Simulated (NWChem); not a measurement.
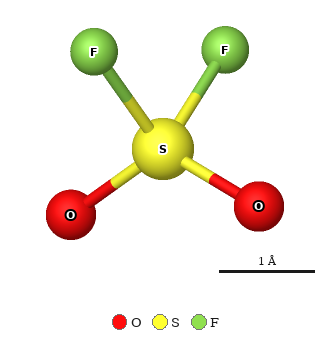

Fig. 1: The structure (ball-and-stick view, seen at a tilt).

## SO2F2: energy and gradient calculation (part 1 of 3)

The run: energy and gradient calculation of SO2F2, SMILES O=S(=O)(F)F. Method and program: MP2/6-311+G**, RHF (NWChem 7.3.0).

The geometry comes from this level: PBE0-D4/def2-TZVP.

Input file:
```
start f2o2s
title "F2O2S"
memory 2200 mb

geometry noautosym nocenter noautoz
  load f2o2s.xyz
end

basis "ao basis" spherical bse
  * library 6-311+G**
end

scf
  thresh 1e-08
  maxiter 80
  print medium
end

mp2
  freeze core 9
  tight
end

task mp2 gradient
```

File f2o2s.xyz:
```
5
F2O2S
O     -0.388200    -0.151100     1.421700
S      0.070900    -0.096900     0.095900
O      1.129600    -0.862200    -0.418700
F     -1.140900    -0.267600    -0.837400
F      0.328600     1.377800    -0.261400
```

Run on 1 thread of Intel Xeon @ 2.90GHz (Ice Lake), 16 GiB of memory available, shared host.

Run as:
```bash
nwchem f2o2s.nw > f2o2s.out
```

What the program printed:
```
Northwest Computational Chemistry Package (NWChem) 7.3.0
             --------------------------------------------------------

           Job information
           ---------------

    nwchem branch   = 7.3.0
    use scalapack   = T
    input           = f2o2s.nw
    prefix          = f2o2s.
    data base       = ./f2o2s.db
    status          = startup
    nproc           =        1

           Memory information
           ------------------

    heap     =     72089598 doubles =      550.0 Mbytes
    stack    =     72089595 doubles =      550.0 Mbytes
    global   =    144179200 doubles =     1100.0 Mbytes (distinct from heap & stack)
    total    =    288358393 doubles =     2200.0 Mbytes
    verify   = yes
    hardfail = no

           Directory information
           ---------------------

  0 permanent = .
  0 scratch   = .

                                NWChem Input Module
                                -------------------

                                       F2O2S
                                       -----

 Scaling coordinates for geometry "geometry" by  1.889725989
 (inverse scale =  0.529177249)

                             Geometry "geometry" -> ""
                             -------------------------

 Output coordinates in angstroms (scale by  1.889725989 to convert to a.u.)

  No.       Tag          Charge          X              Y              Z
 ---- ---------------- ---------- -------------- -------------- --------------
    1 O                    8.0000    -0.38820000    -0.15110000     1.42170000
    2 S                   16.0000     0.07090000    -0.09690000     0.09590000
    3 O                    8.0000     1.12960000    -0.86220000    -0.41870000
    4 F                    9.0000    -1.14090000    -0.26760000    -0.83740000
    5 F                    9.0000     0.32860000     1.37780000    -0.26140000

      Atomic Mass
      -----------

      O                 15.994910
      S                 31.972070
      F                 18.998400

 Effective nuclear repulsion energy (a.u.)     291.8361022892

            Nuclear Dipole moment (a.u.)
            ----------------------------
        X                 Y               Z
 ---------------- ---------------- ----------------
    -0.4631718398     0.6330582062    -0.6251213570

            XYZ format geometry
            -------------------
     5
 geometry
 O                    -0.38820000    -0.15110000     1.42170000
 S                     0.07090000    -0.09690000     0.09590000
 O                     1.12960000    -0.86220000    -0.41870000
 F                    -1.14090000    -0.26760000    -0.83740000
 F                     0.32860000     1.37780000    -0.26140000

 ==============================================================================
                                internuclear distances
 ------------------------------------------------------------------------------
       center one      |      center two      | atomic units |  angstroms
 ------------------------------------------------------------------------------
    2 S                |   1 O                |     2.65334  |     1.40409
    3 O                |   2 S                |     2.65326  |     1.40405
    4 F                |   2 S                |     2.90837  |     1.53904
    5 F                |   2 S                |     2.90847  |     1.53909
 ------------------------------------------------------------------------------
                         number of included internuclear distances:          4
 ==============================================================================

 ==============================================================================
                                 internuclear angles
 ------------------------------------------------------------------------------
        center 1       |       center 2       |       center 3       |  degrees
 ------------------------------------------------------------------------------
    1 O                |   2 S                |   3 O                |   124.86
    1 O                |   2 S                |   4 F                |   108.11
    1 O                |   2 S                |   5 F                |   108.12
    3 O                |   2 S                |   4 F                |   108.12
    3 O                |   2 S                |   5 F                |   108.11
    4 F                |   2 S                |   5 F                |    95.59
 ------------------------------------------------------------------------------
                            number of included internuclear angles:          6
 ==============================================================================

 Summary of "ao basis" -> "" (spherical)
 ------------------------------------------------------------------------------
       Tag                 Description            Shells   Functions and Types
 ---------------- ------------------------------  ------  ---------------------
 *                         6-311+G**                  on all atoms

                      Basis "ao basis" -> "ao basis" (spherical)
                      -----
  [basis functions not shown]

 Summary of "ao basis" -> "ao basis" (spherical)
 ------------------------------------------------------------------------------
       Tag                 Description            Shells   Functions and Types
 ---------------- ------------------------------  ------  ---------------------
 O                         6-311+G**                10       22   5s4p1d
 S                         6-311+G**                14       30   7s6p1d
 F                         6-311+G**                10       22   5s4p1d

                                 NWChem SCF Module
                                 -----------------

                                       F2O2S

  ao basis        = "ao basis"
  functions       =   118
  atoms           =     5
  closed shells   =    25
  open shells     =     0
  charge          =   0.00
  wavefunction    = RHF
  input vectors   = atomic
  output vectors  = ./f2o2s.movecs
  use symmetry    = F
  symmetry adapt  = F

 Summary of "ao basis" -> "ao basis" (spherical)
 ------------------------------------------------------------------------------
       Tag                 Description            Shells   Functions and Types
 ---------------- ------------------------------  ------  ---------------------
 O                         6-311+G**                10       22   5s4p1d
 S                         6-311+G**                14       30   7s6p1d
 F                         6-311+G**                10       22   5s4p1d

 Forming initial guess at       0.1s

      Superposition of Atomic Density Guess
      -------------------------------------

 Sum of atomic energies:        -745.85156910

      Non-variational initial energy
      ------------------------------

 Total energy =    -747.847988
 1-e energy   =   -1615.436986
 2-e energy   =     575.752895
 HOMO         =      -0.465147
 LUMO         =       0.046501

 Starting SCF solution at       0.6s

 ----------------------------------------------
         Quadratically convergent ROHF

 Convergence threshold     :          1.000E-08
 Maximum no. of iterations :           80
 Final Fock-matrix accuracy:          1.000E-10
 ----------------------------------------------

              iter       energy          gnorm     gmax       time
             ----- ------------------- --------- --------- --------
                 1     -745.9228289471  2.14D+00  5.45D-01      1.8
                 2     -746.1181061464  4.59D-01  8.14D-02      3.0
                 3     -746.1300459319  3.99D-02  7.71D-03      6.0
                 4     -746.1301890775  1.24D-03  3.00D-04     10.0
                 5     -746.1301892521  1.36D-06  3.04D-07     17.2
                 6     -746.1301892521  3.26D-10  6.01D-11     24.9

       Final RHF  results
       ------------------

         Total SCF energy =   -746.130189252127
      One-electron energy =  -1611.278705524652
      Two-electron energy =    573.312413983310
 Nuclear repulsion energy =    291.836102289215

        Time for solution =     24.3s

             Final eigenvalues
             -----------------

              1
    1  -92.3549
    2  -26.4222
    3  -26.4222
    4  -20.6416
    5  -20.6416
    6   -9.3220
    7   -7.0083
    8   -7.0078
    9   -7.0069
   10   -1.7993
   11   -1.7248
   12   -1.5442
   13   -1.4640
   14   -1.0064
   15   -0.8995
   16   -0.8408
   17   -0.8353
   18   -0.7837
   19   -0.7669
   20   -0.7432
   21   -0.6965
   22   -0.6352
   23   -0.6231
   24   -0.5761
   25   -0.5602
   26    0.0616
   27    0.0898
   28    0.0925
   29    0.0972
   30    0.1792
   31    0.2061
   32    0.2239
   33    0.2434
   34    0.2606
   35    0.2710

                       ROHF Final Molecular Orbital Analysis
                       -------------------------------------

 Vector   13  Occ=2.000000D+00  E=-1.464042D+00
              MO Center=  2.9D-01, -4.0D-01,  4.0D-01, r^2= 1.5D+00
   Bfn.  Coefficient  Atom+Function         Bfn.  Coefficient  Atom+Function
  ----- ------------  ---------------      ----- ------------  ---------------
     6      0.372839  1 O  s                 58     -0.372685  3 O  s
    10      0.268119  1 O  s                 62     -0.267992  3 O  s

 Vector   14  Occ=2.000000D+00  E=-1.006353D+00
              MO Center= -2.1D-01,  2.8D-01, -2.8D-01, r^2= 2.2D+00
   Bfn.  Coefficient  Atom+Function         Bfn.  Coefficient  Atom+Function
  ----- ------------  ---------------      ----- ------------  ---------------
    27      0.410382  2 S  s                 28      0.254158  2 S  s
    26     -0.209024  2 S  s                104     -0.204084  5 F  py
    84     -0.176588  4 F  s                106     -0.176548  5 F  s
    10     -0.170170  1 O  s                 62     -0.170169  3 O  s
    80     -0.170268  4 F  s                 81      0.170784  4 F  px

 Vector   15  Occ=2.000000D+00  E=-8.994663D-01
              MO Center= -2.6D-01,  3.6D-01, -3.6D-01, r^2= 2.0D+00
   Bfn.  Coefficient  Atom+Function         Bfn.  Coefficient  Atom+Function
  ----- ------------  ---------------      ----- ------------  ---------------
    39      0.231364  2 S  py               104     -0.226262  5 F  py
    38      0.206603  2 S  px                81     -0.178330  4 F  px
    83     -0.173255  4 F  pz

 Vector   16  Occ=2.000000D+00  E=-8.407844D-01
              MO Center= -1.4D-01,  1.9D-01, -1.9D-01, r^2= 2.4D+00
   Bfn.  Coefficient  Atom+Function         Bfn.  Coefficient  Atom+Function
  ----- ------------  ---------------      ----- ------------  ---------------
    82      0.245121  4 F  py                27     -0.210753  2 S  s
    86      0.209948  4 F  py               103     -0.201341  5 F  px
    10      0.196345  1 O  s                 62      0.196417  3 O  s
   107     -0.170837  5 F  px                78      0.160446  4 F  py
   105     -0.155305  5 F  pz

 Vector   17  Occ=2.000000D+00  E=-8.353108D-01
              MO Center= -2.0D-01,  2.7D-01, -2.7D-01, r^2= 2.3D+00
   Bfn.  Coefficient  Atom+Function         Bfn.  Coefficient  Atom+Function
  ----- ------------  ---------------      ----- ------------  ---------------
    14      0.217047  1 O  s                 66     -0.217051  3 O  s
    10      0.210946  1 O  s                 62     -0.210904  3 O  s
    43     -0.207615  2 S  pz                83     -0.202819  4 F  pz
   105     -0.202713  5 F  pz                40     -0.195876  2 S  pz
    41      0.171216  2 S  px                87     -0.169721  4 F  pz

 Vector   18  Occ=2.000000D+00  E=-7.836786D-01
              MO Center= -3.6D-01,  4.9D-01, -4.8D-01, r^2= 1.9D+00
   Bfn.  Coefficient  Atom+Function         Bfn.  Coefficient  Atom+Function
  ----- ------------  ---------------      ----- ------------  ---------------
    83      0.238489  4 F  pz               105     -0.238537  5 F  pz
    87      0.215408  4 F  pz               109     -0.215446  5 F  pz
    81     -0.196630  4 F  px               103      0.196739  5 F  px
    85     -0.177602  4 F  px               107      0.177696  5 F  px
    79      0.156891  4 F  pz               101     -0.156923  5 F  pz

 Vector   19  Occ=2.000000D+00  E=-7.668650D-01
              MO Center=  2.2D-02, -3.0D-02,  3.0D-02, r^2= 2.6D+00
   Bfn.  Coefficient  Atom+Function         Bfn.  Coefficient  Atom+Function
  ----- ------------  ---------------      ----- ------------  ---------------
    27     -0.204652  2 S  s                 10      0.193783  1 O  s
    62      0.193831  3 O  s                 82     -0.165375  4 F  py
    86     -0.159906  4 F  py

 Vector   20  Occ=2.000000D+00  E=-7.432490D-01
              MO Center= -3.8D-01,  5.2D-01, -5.1D-01, r^2= 1.9D+00
   Bfn.  Coefficient  Atom+Function         Bfn.  Coefficient  Atom+Function
  ----- ------------  ---------------      ----- ------------  ---------------
    82      0.310280  4 F  py                86      0.284519  4 F  py
   103      0.263236  5 F  px               107      0.241221  5 F  px
    78      0.203822  4 F  py                99      0.172633  5 F  px
   105      0.163935  5 F  pz               109      0.150958  5 F  pz

 Vector   21  Occ=2.000000D+00  E=-6.965448D-01
              MO Center=  2.2D-01, -3.0D-01,  2.9D-01, r^2= 2.7D+00
   Bfn.  Coefficient  Atom+Function         Bfn.  Coefficient  Atom+Function
  ----- ------------  ---------------      ----- ------------  ---------------
     9      0.234732  1 O  pz                43      0.222908  2 S  pz
    14     -0.212891  1 O  s                 66      0.212943  3 O  s
    10      0.207953  1 O  s                 62     -0.207924  3 O  s
    59     -0.186508  3 O  px                40     -0.183888  2 S  pz
    41     -0.183877  2 S  px                38      0.151609  2 S  px

 Vector   22  Occ=2.000000D+00  E=-6.352190D-01
              MO Center=  2.9D-01, -4.0D-01,  4.0D-01, r^2= 2.2D+00
   Bfn.  Coefficient  Atom+Function         Bfn.  Coefficient  Atom+Function
  ----- ------------  ---------------      ----- ------------  ---------------
    61     -0.194534  3 O  pz                 8      0.182633  1 O  py
    65     -0.178507  3 O  pz                42      0.166546  2 S  py
    12      0.164755  1 O  py                43     -0.164904  2 S  pz
    60      0.165559  3 O  py                 9     -0.150305  1 O  pz

 Vector   23  Occ=2.000000D+00  E=-6.230813D-01
              MO Center=  1.9D-01, -2.6D-01,  2.6D-01, r^2= 2.3D+00
   Bfn.  Coefficient  Atom+Function         Bfn.  Coefficient  Atom+Function
  ----- ------------  ---------------      ----- ------------  ---------------
     8      0.190640  1 O  py                60      0.190756  3 O  py
    12      0.171588  1 O  py                64      0.171698  3 O  py
     7      0.170204  1 O  px                59      0.170311  3 O  px
    11      0.153193  1 O  px                63      0.153298  3 O  px

 Vector   24  Occ=2.000000D+00  E=-5.761384D-01
              MO Center=  3.1D-01, -4.2D-01,  4.1D-01, r^2= 2.2D+00
   Bfn.  Coefficient  Atom+Function         Bfn.  Coefficient  Atom+Function
  ----- ------------  ---------------      ----- ------------  ---------------
    12      0.221706  1 O  py                64     -0.221616  3 O  py
     8      0.219460  1 O  py                60     -0.219362  3 O  py
    11      0.197999  1 O  px                63     -0.197909  3 O  px
     7      0.195993  1 O  px                59     -0.195895  3 O  px

 Vector   25  Occ=2.000000D+00  E=-5.601565D-01
              MO Center=  3.0D-01, -4.1D-01,  4.1D-01, r^2= 2.2D+00
   Bfn.  Coefficient  Atom+Function         Bfn.  Coefficient  Atom+Function
  ----- ------------  ---------------      ----- ------------  ---------------
    61      0.299216  3 O  pz                65      0.296624  3 O  pz
    14     -0.267516  1 O  s                 66      0.267547  3 O  s
    43      0.239763  2 S  pz                 7     -0.233575  1 O  px
    11     -0.231846  1 O  px                 8      0.212328  1 O  py
    12      0.208297  1 O  py                41     -0.197777  2 S  px

 Vector   26  Occ=0.000000D+00  E= 6.161066D-02
              MO Center= -7.7D-02,  1.0D-01, -1.0D-01, r^2= 1.1D+01
   Bfn.  Coefficient  Atom+Function         Bfn.  Coefficient  Atom+Function
  ----- ------------  ---------------      ----- ------------  ---------------
    44      3.164336  2 S  s                 14     -1.458170  1 O  s
    66     -1.458212  3 O  s                 28      1.409292  2 S  s
    88     -0.566490  4 F  s                110     -0.566519  5 F  s
    17      0.312994  1 O  pz                67      0.250451  3 O  px
    42     -0.235448  2 S  py                43      0.233168  2 S  pz
```

The NWChem run behind this (5 atoms in its input) took 64 s on one thread of Intel Xeon Platinum 8375C (Ice Lake). The machine was shared with other jobs, which can slow a run.
